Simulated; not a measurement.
# The substitutional impurity Si_Ga in GaN (F-43m) at charge +1

One charge state (+1) of a substitutional impurity in GaN (F-43m), run in a cell of 54 host atoms with 1 Ga taken out and 1 Si put in.

Method: plane-wave PAW DFT, r2SCAN and HSE06; relaxation and single points of a defect supercell at fixed charge in a uniform background.

**1. Starting point**

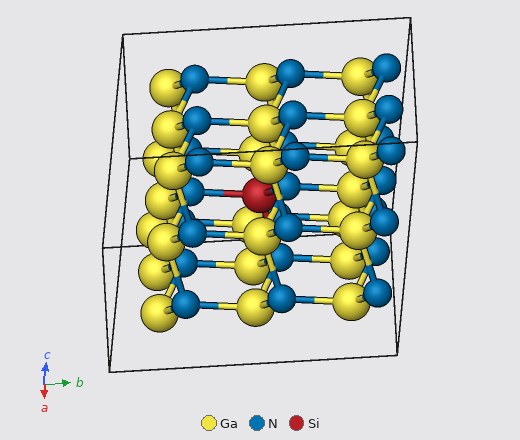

The starting structure, seen slightly off an axis (gallium yellow, nitrogen blue, silicon red).

The cell holds 54 atoms: 26 Ga, 27 N and 1 Si. Cell: a = 9.542 Å, b = 9.542 Å, c = 9.542 Å, α = 60.0°, β = 60.0°, γ = 60.0°. It derives from GaN (space group F-43m). Nearest the centre at fractional (0.333, 0.667, 0.667): Si35 at 0.00 Å, N36 at 1.95 Å, N34 at 1.95 Å, N30 at 1.95 Å, N18 at 1.95 Å, Ga5 at 3.18 Å, Ga13 at 3.18 Å, Ga17 at 3.18 Å. The cell carries charge +1.

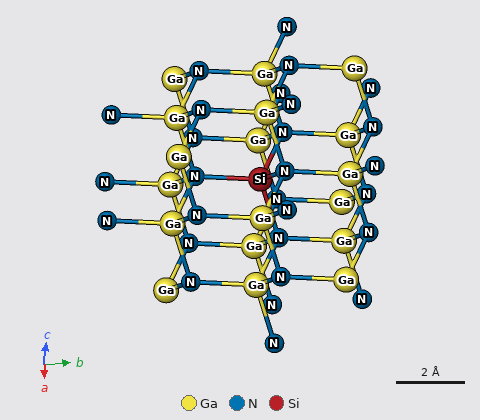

The atoms within 5 Å of the centre.

Coordinates:

```xyz
54
Lattice="0.0000 6.7473 6.7473 6.7473 0.0000 6.7473 6.7473 6.7473 0.0000" Properties=species:S:1:pos:R:3 pbc="T T T"
Ga    0.0000    0.0000    0.0000
N     1.1245    1.1245    1.1245
Ga    2.2491    2.2491    0.0000
N     3.3736    3.3736    1.1245
Ga    4.4982    4.4982    0.0000
N     5.6227    5.6227    1.1245
Ga    2.2491    0.0000    2.2491
N     3.3736    1.1245    3.3736
Ga    4.4981    2.2491    2.2491
N     5.6228    3.3736    3.3736
Ga    6.7473    4.4982    2.2491
N     7.8719    5.6227    3.3736
Ga    4.4982    0.0000    4.4982
N     5.6227    1.1245    5.6227
Ga    6.7473    2.2491    4.4982
N     7.8719    3.3736    5.6227
Ga    8.9964    4.4982    4.4982
N    10.1209    5.6227    5.6227
Ga    0.0000    2.2491    2.2491
N     1.1245    3.3736    3.3736
Ga    2.2491    4.4981    2.2491
N     3.3736    5.6228    3.3736
Ga    4.4982    6.7473    2.2491
N     5.6227    7.8719    3.3736
Ga    2.2491    2.2491    4.4981
N     3.3736    3.3736    5.6228
Ga    4.4981    4.4981    4.4981
N     5.6228    5.6228    5.6228
Ga    6.7473    6.7473    4.4981
N     7.8719    7.8719    5.6228
Ga    4.4982    2.2491    6.7473
N     5.6227    3.3736    7.8719
Ga    6.7473    4.4981    6.7473
N     7.8719    5.6228    7.8719
Si    8.9964    6.7473    6.7473
N    10.1209    7.8719    7.8719
Ga    0.0000    4.4982    4.4982
N     1.1245    5.6227    5.6227
Ga    2.2491    6.7473    4.4982
N     3.3736    7.8719    5.6227
Ga    4.4982    8.9964    4.4982
N     5.6227   10.1209    5.6227
Ga    2.2491    4.4982    6.7473
N     3.3736    5.6227    7.8719
Ga    4.4981    6.7473    6.7473
N     5.6228    7.8719    7.8719
Ga    6.7473    8.9964    6.7473
N     7.8719   10.1209    7.8719
Ga    4.4982    4.4982    8.9964
N     5.6227    5.6227   10.1209
Ga    6.7473    6.7473    8.9964
N     7.8719    7.8719   10.1209
Ga    8.9964    8.9964    8.9964
N    10.1209   10.1209   10.1209
```

Known beforehand: the electronic dielectric constant, 6.00, and the static one, 10.56, computed on the host (DFPT, PBEsol).

The cell's shortest repeat is 9.5 Å.

**2. Geometry, r2SCAN**

Each atom starts 0.05 Å or so off its site in a random direction: a symmetric start keeps its symmetry, and would miss off-centre moves and Jahn–Teller distortions. Forces are taken on a 2×2×2 shifted mesh. The cell holds 1 electron fewer than the neutral one, with a uniform background that keeps it neutral on the whole.

qp1.relax/input.yaml reads:

```yaml
crystal:
  lattice:
    - [0.0, 2.24909695, 2.24909695]
    - [2.24909695, 0.0, 2.24909695]
    - [2.24909695, 2.24909695, 0.0]
  atoms:
    - { symbol: Ga, position: [0.0, 0.0, 0.0] }
    - { symbol: "N", position: [0.25, 0.25, 0.25] }
  supercell: [3, 3, 3]
  defects: [{ substitution: { at: 34, symbol: Si } }]
total_charge: 1
basis:
  ecutwfc: 500
  xc_grid: 2
hamiltonian:
  xc: r2scan
  pseudopotentials: { kind: paw, paw: { folder: soft_1 } }
kpoints:
  mp_grid: { grid: [2, 2, 2], shift: [0.5, 0.5, 0.5] }
scf:
  occupations: { method: fixed }
  max_iter: 60
output:
  forces: true
  charged_corrections:
    epsilon: 6.0
    static_epsilon: 10.56
    defect_position: [0.333333, 0.666667, 0.666667]
relax:
  f_tol: 0.02
  max_steps: 60
  random_displacement: { amplitude: 0.05, seed: 5163 }
checkpoint:
  write: "../qp1.relax.run"
  compress: false
  write_wavefunctions: true
  write_every: 100000
```

Launch:

```console
$ dft run input.yaml --threads 32 --pin off --max-ram 84787MiB --backend cuda --events-out ev --progress --plain --runs-dir out --max-vram 78GiB
```

Numbers of over 12 decimals in the logs are rounded to 6 here.

The log of the run:

```text
[... repeated set-up lines and file paths are left out, and long positions are rounded to six places ...]
Engine: dft, aarch64-unknown-linux-gnu
Pseudopotentials: kind: paw
Pseudopotential: Ga, paw, valence charge 13, recommended cutoff 500 eV (meta_gga), soft_1/Ga.paw
Pseudopotential: N, paw, valence charge 5, recommended cutoff 500 eV (meta_gga), soft_1/N.paw
Pseudopotential: Si, paw, valence charge 4, recommended cutoff 500 eV (meta_gga), soft_1/Si.paw
Functional definition: r2SCAN
  parameter k0 = 0.174
  parameter k1 = 0.065
  parameter a1 = 4.9479
  exchange = r2scan_x(k0 = k0, k1 = k1, a1 = a1)
  correlation = r2scan_c
[...]
Crystal: 54 atoms, lattice volume = 614.353 Å³
Basis set: ecut = 500 eV, 15593 PW (Γ), exchange–correlation on 144×144×144 points (8 copies of the dense FFT grid, shifted against one another)
Bands: 292, of which v1, the nominal top of the filled ones, is band 238 counted from 1 (237 counted from 0)
Symmetry: 1 space group operations
k-points: 4 of 8 (time reversal used)
Non-local potential: Ga, projectors of the file, l = 0: 2, l = 1: 2, l = 2: 3, l = 3: 1
Non-local potential: N, projectors of the file, l = 0: 2, l = 1: 2, l = 2: 1
Non-local potential: Si, projectors of the file, l = 0: 2, l = 1: 2, l = 2: 1
PAW form: soft (Blöchl's): semilocal exchange-correlation on the pseudo side does not see the compensation charge
PAW frozen core: Ga, regenerated for the run's functional (the file was generated under x = pbe(κ = 0.804, μ = 0.219515), c = pbe(β = 0.066725))
PAW frozen core: N, regenerated for the run's functional (the file was generated under x = pbe(κ = 0.804, μ = 0.219515), c = pbe(β = 0.066725))
PAW frozen core: Si, regenerated for the run's functional (the file was generated under x = pbe(κ = 0.804, μ = 0.219515), c = pbe(β = 0.066725))
PAW one-centre angular grid: Ga, 590 points (default); XC on 160 Gauss nodes
PAW one-centre angular grid: N, 302 points (default); XC on 160 Gauss nodes
PAW one-centre angular grid: Si, 302 points (default); XC on 160 Gauss nodes
Initial density: superposition of atomic densities (chi_scale 0.1, normalization cell, long waves kept (reshape's long-wave potential 0.10 eV rms))
Initial wavefunctions: pseudopotential atomic-orbital guess
[...]
Functional: x = r2scan, c = r2scan; τ floored in thin density (d = 2e-4 eV/Å³)
SCF iter   1: F=—  HF=-109637.575255 eV  |Δ(HF+E_count)|=         —  Δρ=1.22e-1  dr2=7.50e1  dr2_τ=7.70e0  Hψ=3225
preconditioner: auto → Resta (q_TF=auto, 2.615 Å⁻¹)  ε∞=4.3  [insulator: Δε(μ)=3.406 eV  Ē_g=17.960 eV  n_scr=168 (ndim 8)  ℏωp=32.7 eV  f_vac=0.000  ε∞_Penn≈4.3]
SCF iter   2: F=—  HF=-109620.642830 eV  |Δ(HF+E_count)|=    1.69e1  Δρ=5.34e-2  dr2=1.05e1  dr2_τ=1.05e0  Hψ=2260
[...]
SCF iter   9: F=-109620.975091 eV  HF=-109620.975091 eV  |Δ(HF+E_count)|=   2.92e-6  Δρ=1.63e-5  dr2=1.69e-6  dr2_τ=1.16e-7  Hψ=3662
SCF 1 converged in 9 iterations: F = -109620.975091 eV  dr2 = 1.69e-6
  greatest PAW one-centre occupation: 0.994 electrons in one spin orbital (limit 2), on the Ga atom at site 24 (counted from 0), in its partial waves of l = 2
relax step   1: F+E_penalty+E_count = -109620.97509065 eV  Δ(F+E_penalty+E_count) = +0.000e0 eV  max|allowed force component| = 2.901e0 eV/Å  Δτ_max = 0.0000 Å  (9 SCF iters, dr2 threshold 1.00e-5 eV, accepted)
[... the SCF cycles and remarks between the steps are left out from here to the last step ...]
relax step   2: F+E_penalty+E_count = -109622.61599991 eV  Δ(F+E_penalty+E_count) = -1.641e0 eV  max|allowed force component| = 1.702e0 eV/Å  Δτ_max = 0.0831 Å  (6 SCF iters, dr2 threshold 1.00e-4 eV, accepted)
relax step   3: F+E_penalty+E_count = -109623.23913067 eV  Δ(F+E_penalty+E_count) = -6.231e-1 eV  max|allowed force component| = 1.090e-1 eV/Å  Δτ_max = 0.0753 Å  (6 SCF iters, dr2 threshold 1.00e-4 eV, accepted)
relax step   4: F+E_penalty+E_count = -109623.24446653 eV  Δ(F+E_penalty+E_count) = -5.336e-3 eV  max|allowed force component| = 2.314e-2 eV/Å  Δτ_max = 0.0105 Å  (6 SCF iters, dr2 threshold 7.42e-7 eV, accepted)
[...]
SCF iter   1: F=—  HF=-109623.242700 eV  |Δ(HF+E_count)|=         —  Δρ=2.52e-4  dr2=1.80e-4  dr2_τ=3.24e-4  Hψ=2632
[...]
SCF iter   6: F=-109623.244712 eV  HF=-109623.244712 eV  |Δ(HF+E_count)|=   6.98e-9  Δρ=1.72e-6  dr2=1.80e-8  dr2_τ=2.74e-9  Hψ=3108
SCF 5 converged in 6 iterations: F = -109623.244712 eV  dr2 = 1.80e-8
[...]
relax step   5: F+E_penalty+E_count = -109623.24471205 eV  Δ(F+E_penalty+E_count) = -2.455e-4 eV  max|allowed force component| = 2.062e-3 eV/Å  Δτ_max = 0.0021 Å  (6 SCF iters, accepted)
[...]
NSCF: frozen V_eff on 4 k-points
the band table was solved once a step of the walk had ended and its energy, with any forces and stress, was formed, with the checks that follow a solve (5151 applications of the Hamiltonian). They found nothing against the state; [...]
[...]
iter 1 solved again at ethr=3.68e-12 eV; its pass at ethr=3.10e-3 eV (dr2=1.75e-8 eV) is discarded
SCF iter   1: F=—  HF=-109623.244712 eV  |Δ(HF+E_count)|=         —  Δρ=1.72e-6  dr2=1.80e-8  dr2_τ=2.74e-9  Hψ=4196
[...]
SCF iter   2: F=-109623.244712 eV  HF=-109623.244712 eV  |Δ(HF+E_count)|=   5.73e-9  Δρ=5.29e-7  dr2=2.07e-9  dr2_τ=4.17e-10  Hψ=3088
SCF 6 converged in 2 iterations: F = -109623.244712 eV  dr2 = 2.07e-9
[...]
NSCF: frozen V_eff on 4 k-points
the band table was solved once a step of the walk had ended and its energy, with any forces and stress, was formed, with the checks that follow a solve (3946 applications of the Hamiltonian). They found nothing against the state; [...]
SCF converged after 2 iterations
Free energy (F): -109623.244712 eV
Harris-Foulkes:  -109623.244712 eV  (|F-HF|=4.22e-10)
Internal energy: -109623.244712 eV  (E = F + TS)
E sigma→0 (E₀):  -109623.244712 eV
Fermi energy:    9.260107 eV
--- Per-component energies (eV) ---
  E_band       = -409.544875
  E_kinetic    = 6407.160792
  E_local      = -37542.204129  (includes V_loc(G=0)·N_el)
  E_nonlocal   = -1326.653582
  E_hartree    = 23692.531871
  E_xc         = -3112.702390
  E_vxc        = -3759.265199  (∫ρ·V_xc dr)
  E_paw        = -56324.532317  (= ΣΔE_a)
  E_vpaw       = -11778.316749  (= ΣTr[D̂ρ^β])
  E_aug_tail   = 0.000497  (compensation charges beyond the density's cutoff)
  E_vtau       = 204.670572  (kinetic-family band-sum trace: ∫τ·v_τ [+ j·A + Jᵃ·Aᵃ] dr)
  E_ewald      = -41398.991072
  E_core_change = -17.854382  (= ΣΔE_core)
  E_smearing   = -0.000000  (= −TS)
  E_closure    = -0.000000  (closes the sum)
  E_deformation_potential = 18.004581  (in the stress; not in F)
  Σ components = -109623.244712   (vs F -109623.244712, Δ=0.00e0)
--- Forces (eV/Å), atoms counted from 1 ---
  atom   1  Ga    -0.00001572    -0.00009353     0.00007416
  atom   2  N      0.00007433    -0.00007105    -0.00004504
  [... 2 atoms left out ...]
  atom   5  Ga    -0.00016261    -0.00022162     0.00019945
  [... 1 atom left out ...]
  [... 48 more lines of this table ...]
  max |Σ_I F_I| component: 2.94e-3 eV/Å
--- Charged-cell corrections in eV (Makov–Payne, q = +1.000 e, ε = 10.560) ---
  F (periodic)     = -109623.244712  (uncorrected; the corrections below are reported, never added to it)
  E_corr1          = +0.231646  (monopole, q²α_M/2εL)
  F Makov-Payne    = -109623.013066  (F + E_corr1; no measured alignment; for a localised charge, not one spread in a band: unchecked)
  no potential alignment in this run, which stands beside a crystal: run the host's input off dft write-host-input, and read the two finished runs by dft place-levels (neither reads a slab, a wire or a sheet, whose cell leaves a vacuum)
--- Band table (eV) ---
  k-point 0: bands = ["-7.5788", "-7.0286", "-6.7451", "-6.6127", "-6.6127", "-6.5422", "-6.5031", "-6.5031", "-6.4712", "-6.4712", [... rest cut ...]
  k-point 1: bands = ["-7.5065", "-7.0132", "-6.8540", "-6.7276", "-6.6885", "-6.5662", "-6.4939", "-6.4441", "-6.4155", "-6.3996", [... rest cut ...]
--- Relaxed structure (5 steps of the walk, 5 accepted, 0 SCFs on fresh bases) ---
  F+E_penalty+E_count = -109623.24471205 eV   max|allowed force component| = 2.062e-3 eV/Å
  atoms:
    - { symbol: Ga, position: [-0.000490, 0.000187, 0.000871] }
    - { symbol: N, position: [0.083324, 0.082999, 0.083682] }
    [... 2 atoms left out ...]
    - { symbol: Ga, position: [0.001818, 0.000655, 0.665609] }
    [... 1 atom left out ...]
  [... 48 more lines of this table ...]
```

It took 7.9 s on 1 × NVIDIA GB200 with 32 threads of Arm Neoverse V2, shared host; peak memory 2.2 GiB; 29 s of CPU time.

Step by step:

| step | energy less that of the first step (eV) | largest force component (eV/Å) |
| --- | --- | --- |
| 1 | 0.0000 | 2.9012 |
| 2 | -1.6409 | 1.7020 |
| 3 | -2.2640 | 0.1090 |
| 4 | -2.2694 | 0.0231 |
| 5 | -2.2696 | 0.0021 |

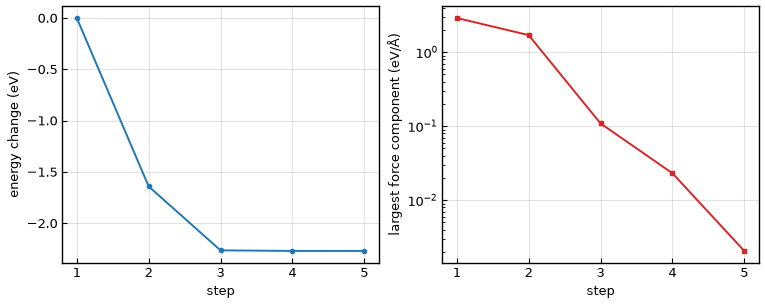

Energy and largest force along the relaxation.

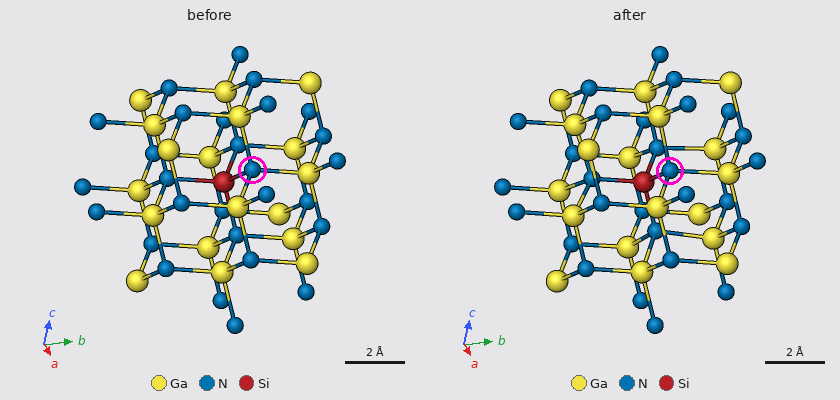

Before and after: the atoms that start within 5 Å of the centre. N36, which moves most, is ringed if it is among them.

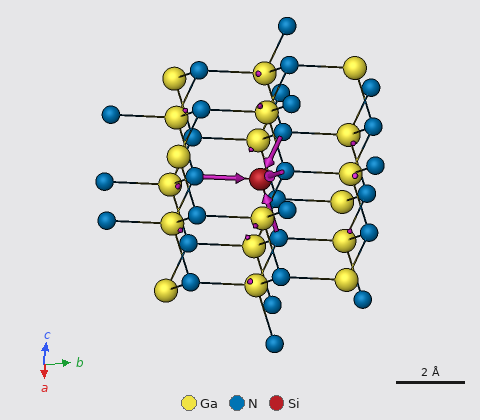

Displacements in the relaxation from the typed sites near the centre, exaggerated, the mean shift taken out; the longest in the cell stands for 0.16 Å.

The atoms that moved most (Å, from the sites as typed, ahead of the random displacement, the mean shift of all atoms taken out):

| atom | dx | dy | dz | length |
| --- | --- | --- | --- | --- |
| N36 | -0.091 | -0.091 | -0.091 | 0.157 |
| N18 | -0.090 | 0.090 | 0.090 | 0.156 |
| N30 | 0.090 | -0.090 | 0.090 | 0.156 |
| N34 | 0.090 | 0.090 | -0.090 | 0.156 |
| Ga21 | 0.019 | 0.003 | -0.002 | 0.019 |
| Ga25 | 0.019 | -0.002 | 0.003 | 0.019 |
| Ga53 | -0.019 | -0.003 | -0.003 | 0.019 |
| Ga13 | -0.003 | 0.019 | 0.003 | 0.019 |

The largest force component ends at 0.0021 eV/Å, within the tolerance of 0.02 eV/Å. The energy fell by 2.27 eV, counted from the randomly displaced start.

Neighbours of Si35 at the end:

| atom | distance (Å) |
| --- | --- |
| N36 | 1.791 |
| N30 | 1.791 |
| N18 | 1.791 |
| N34 | 1.791 |
| Ga33 | 3.177 |
| Ga17 | 3.177 |
| Ga29 | 3.177 |
| Ga21 | 3.177 |
| Ga5 | 3.177 |
| Ga47 | 3.177 |
| Ga51 | 3.177 |
| Ga25 | 3.177 |
| Ga13 | 3.177 |
| Ga53 | 3.177 |
| Ga23 | 3.177 |
| Ga31 | 3.177 |

**3. Single point on the relaxed structure**

This run also reports how far each state near the gap is spread.

qp1.semi/input.yaml reads:

```yaml
crystal:
  checkpoint: "../qp1.relax.run"
  host: checkpoint
total_charge: 1
basis:
  ecutwfc: 500
  xc_grid: 2
hamiltonian:
  xc: r2scan
  pseudopotentials: { kind: paw, paw: { folder: soft_1 } }
kpoints:
  mp_grid: { grid: [2, 2, 2], shift: [0.5, 0.5, 0.5] }
scf:
  occupations: { method: fixed }
  max_iter: 60
output:
  forces: true
  charged_corrections:
    epsilon: 6.0
    static_epsilon: 10.56
    defect_position: [0.333333, 0.666667, 0.666667]
  eigenvalues: true
  eigenstates: { localisation: true }
checkpoint:
  read: "../qp1.relax.run"
  write: "../qp1.semi.run"
  compress: false
  write_wavefunctions: false
  write_every: 100000
```

The log of the run:

```text
[...]
Warning: the atoms were moved onto the symmetric positions of the space group found under crystal.symmetry.tolerance 1.0e-5 (fractional; [...]
Warning: at least one further symmetry operation maps every atom of the structure, as the run holds it, onto an atom to within 2.56e-5 (fractional), and is not used: no operation is sought that the atoms, as the run holds them, miss by more than 2.00e-5, [...]
Warning: checkpoint.read: the run can stay near the saved state's solution: 32 site(s) moved relative to the saved geometry (max |Δs| = 3.528e-6 fractional); [...]
crystal.checkpoint: the structure is that of <dir>, a `relax` run, at its step 5: its result, under r2scan at a charge of 1 e; 54 atoms read, 0 with a starting moment; crystal.structure_sha256 for this input is
[...]
device memory: the entry about to start is reckoned to put 8.7 GiB on a device that reports 167.4 GiB free (of which the cap on the GPU budget leaves the run 78.0 GiB)
GPU FFT provider: cuFFT
GPU libraries: cuBLAS 13.8.1, cuFFT 12.4.0, cuSOLVER 12.3.2
GPU matrix products: emulated (plane waves: as basis.precision tells), large ones in fixed point in workspaces of 1.00 GiB
Crystal: 54 atoms, lattice volume = 614.353 Å³
Basis set: ecut = 500 eV, 15593 PW (Γ), exchange–correlation on 144×144×144 points (8 copies of the dense FFT grid, shifted against one another)
Bands: 292, of which v1, the nominal top of the filled ones, is band 238 counted from 1 (237 counted from 0)
Symmetry: 2 space group operations
[...]
k-points: 3 of 8 (time reversal used)
[...]
GPU buffer pool allocated for 373248 grid points (all kernels)
GPU transforms: local potential and band sums: pruned to the plane-wave sphere, on 72×72×72
[...]
SCF iter   1: F=—  HF=-109623.242785 eV  |Δ(HF+E_count)|=         —  Δρ=6.84e-7  dr2=3.26e-9  dr2_τ=1.46e-7  Hψ=5137
eigensolver tolerance schedule: the retry pair's looser diagonalisation over-reported the residual by 126255.46 of it (diagonalisation noise at an unbounded share of the residual, at the tolerance the schedule requests for it); [...]
[...]
SCF iter   2: F=—  HF=-109623.244712 eV  |Δ(HF+E_count)|=   1.93e-3  Δρ=5.15e-7  dr2=1.54e-9  dr2_τ=1.10e-10  Hψ=4972
SCF iter   3: F=-109623.244712 eV  HF=-109623.244712 eV  |Δ(HF+E_count)|=  7.28e-11  Δρ=2.60e-7  dr2=4.26e-10  dr2_τ=2.32e-11  Hψ=1653
SCF 1 converged in 3 iterations: F = -109623.244712 eV  dr2 = 4.26e-10
[...]
SCF converged after 3 iterations
Free energy (F): -109623.244712 eV
[...]
Internal energy: -109623.244712 eV  (E = F + TS)
E sigma→0 (E₀):  -109623.244712 eV
Fermi energy:    9.260102 eV
[...]
--- Forces (eV/Å), atoms counted from 1 ---
  atom   1  Ga    -0.00008768    -0.00014160     0.00006620
  atom   2  N      0.00006578    -0.00004790    -0.00004211
  [... 2 atoms left out ...]
  atom   5  Ga    -0.00014892    -0.00017281     0.00018239
  [... 1 atom left out ...]
  [... 48 more lines of this table ...]
  max |Σ_I F_I| component: 2.33e-3 eV/Å
--- Charged-cell corrections in eV (Makov–Payne, q = +1.000 e, ε = 6.000 of the electrons, 10.560 with the ions) ---
[...]
E_corr1          = +0.407697  (monopole, q²α_M/2εL)
  F Makov-Payne    = n/a  (the rows are of the electrons' constant alone; dft place-levels tells what screens the charge)
[...]
--- Band table (eV) ---
[...]
```

Elapsed: 2.3 s, on 1 × NVIDIA GB200 with 32 threads; peak memory 1.4 GiB.

Reading the cycles: dr2 is the Hartree energy of the density residual (eV), the measure of convergence; HF is the Harris–Foulkes estimate of the energy, which meets the free energy F at convergence.

From eigenstates.tsv, first k-point; energies on the run's zero. The participation number counts the atoms that a state is spread over, of 54; bands count from 0.

| spin | band | energy (eV) | occupation | participation | largest share on | share |
| --- | --- | --- | --- | --- | --- | --- |
| both | 232 | 8.579 | 2.00 | 28.2 | N38 | 0.08 |
| both | 233 | 8.607 | 2.00 | 31.0 | N6 | 0.05 |
| both | 234 | 8.803 | 2.00 | 34.5 | N38 | 0.05 |
| both | 235 | 8.803 | 2.00 | 34.5 | N42 | 0.05 |
| both | 236 | 9.260 | 2.00 | 31.5 | N2 | 0.05 |
| both | 237 | 9.260 | 2.00 | 31.5 | N40 | 0.05 |
| both | 238 | 12.150 | 0.00 | 53.0 | N20 | 0.02 |
| both | 239 | 13.792 | 0.00 | 46.4 | Si35 | 0.04 |
| both | 240 | 13.870 | 0.00 | 45.2 | Si35 | 0.05 |
| both | 241 | 13.871 | 0.00 | 45.2 | Si35 | 0.05 |
| both | 242 | 14.011 | 0.00 | 52.0 | Ga23 | 0.03 |

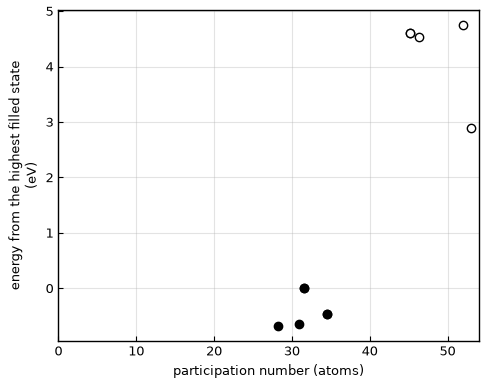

States next to the filling edge at the first k-point: energy against spread. Filled marks are occupied, open marks empty.

Under r2SCAN at the first k-point of a 2×2×2 shifted mesh, the highest filled state is spread over 32 of 54 atoms, and the lowest empty one, 2.89 eV above it, is spread over 53 of 54 atoms.

[end of part 1 of 2]

[Logs are printed without paths, hosts, clocks, repeated set-up lines and the standing remarks that a program may print on its own settings, such as how far it seeks lower states.]

[Hosts, paths, dates, database ids (printed as entryN), source tags and the programs' standing remarks are cut or masked in the printed files.]

[A defect's name tells the site on which it was built; relaxed atoms can leave that site.]

[For some hosts the program warned that the k-mesh of the response run may be too coarse for force constants and the static dielectric constant; such warnings are not shown here.]
